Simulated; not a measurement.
## Single-point calculation of Nb$_{2}$S$_{6}$

- system: Nb$_{2}$S$_{6}$
- method: RKS revPBE/STO-3G

The geometry comes from this level: PBE-D4/def2-SVP.

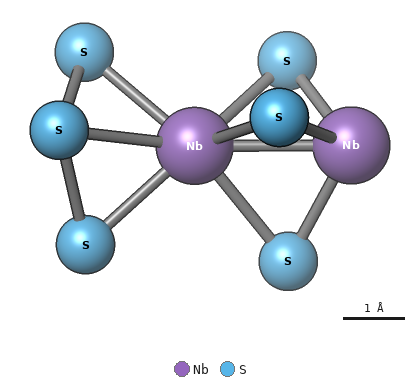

Fig. 1: The structure as given in the input (ball-and-stick view, seen at a tilt). Sticks mark near contacts.

### The input
```yaml
crystal:
  periodic: [true, true, true]
  atoms:
    - {symbol: Nb, position_ang: [0.614969, 0.782166, -2.225627]}
    - {symbol: Nb, position_ang: [-0.044693, -0.123216, 0.106223]}
    - {symbol: S, position_ang: [-0.524762, 0.126393, 2.558111]}
    - {symbol: S, position_ang: [-2.090651, -0.621531, 1.339486]}
    - {symbol: S, position_ang: [-1.378993, -0.294858, -2.057701]}
    - {symbol: S, position_ang: [0.470669, 2.189716, -0.375883]}
    - {symbol: S, position_ang: [1.897642, -0.881055, -1.357025]}
    - {symbol: S, position_ang: [1.055828, -1.177604, 2.012407]}
basis:
  gaussian: {orbitals: STO-3G}
hamiltonian: {xc: {name: revPBE}}
scf: {lower_state_search: off}
```

Launched with:
```bash
dft run in.yaml --threads 4 --pin off --events-out ev --progress --plain --max-ram 6963MiB
```

### What the program printed
```
Error: YAML parse error: error: line 2 column 3: crystal: missing field `lattice` (a structure is typed as `lattice` and `atoms`, a molecule's as `atoms` in Å alone, or read from a run's directory, `checkpoint`)
 --> <input>:2:3
  |
1 | crystal:
2 |   periodic: [true, true, true]
  |   ^ crystal: missing field `lattice` (a structure is typed as `lattice` and `atoms`, a molecule's as `atoms` in Å alone, or read from a run's directory, `checkpoint`)
3 |   atoms:
4 |     - {symbol: Nb, position_ang: [0.614969, 0.782166, -2.225627]}
  |
```

### Outcome

| quantity | value |
| --- | --- |
| outcome | refused by the program |
| hardware | 4 threads of Arm Neoverse V1, 23 GiB of memory available, shared host |

This input holds a deliberate fault: periodic. The program refused the input: “YAML parse error: error: line 2 column 3: crystal: missing field `lattice` (a structure is typed as `lattice` and `atoms`, a molecule's as `atoms` in Å alone, or read from a run's directory, `checkpoint`) --> <input>:2:3 | 1 | crystal: 2 | periodic: [true, true, true] | ^ crystal: missing field `lattice` (a structure …”

The run behind this (8 atoms in its input) lasted 0.05 s of wall time on 4 threads of Arm Neoverse V1. The machine was shared with other jobs. The program was a development build.
